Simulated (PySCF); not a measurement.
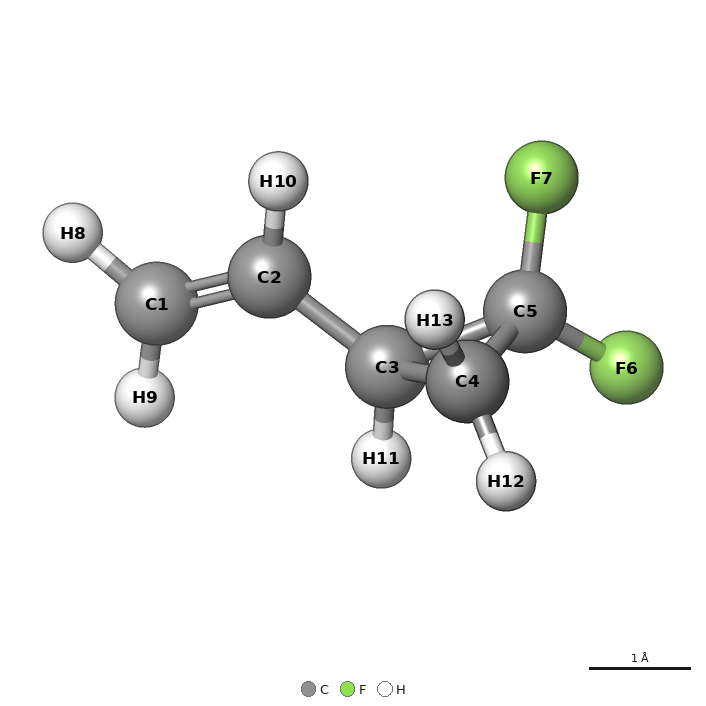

Orthographic view with a scale bar. Computed geometry: PBE0-D3(BJ)/def2-SVP optimisation. No frequency run is at hand to confirm it as a minimum.

Give an XYZ file in the frame of the picture: x to the right, y up, z towards the viewer, origin at the mean of the atomic positions.

```xyz
13
C5H6F2
C   -2.10   0.24  -0.89
C   -0.98   0.50  -0.21
C    0.18  -0.39  -0.15
C    0.98  -0.54   1.17
C    1.55   0.16   0.01
F    2.56  -0.40  -0.67
F    1.72   1.49   0.06
H   -2.94   0.94  -0.90
H   -2.22  -0.70  -1.45
H   -0.90   1.45   0.34
H    0.13  -1.30  -0.75
H    1.37  -1.53   1.42
H    0.66   0.08   2.02
```

Time and hardware: the PBE0-D3(BJ)/def2-SVP geometry optimisation behind this (13 atoms in its input) needed 84 s on one thread of Arm Neoverse V1, with a peak memory of 0.5 GiB. The host was shared, so the time is rough.
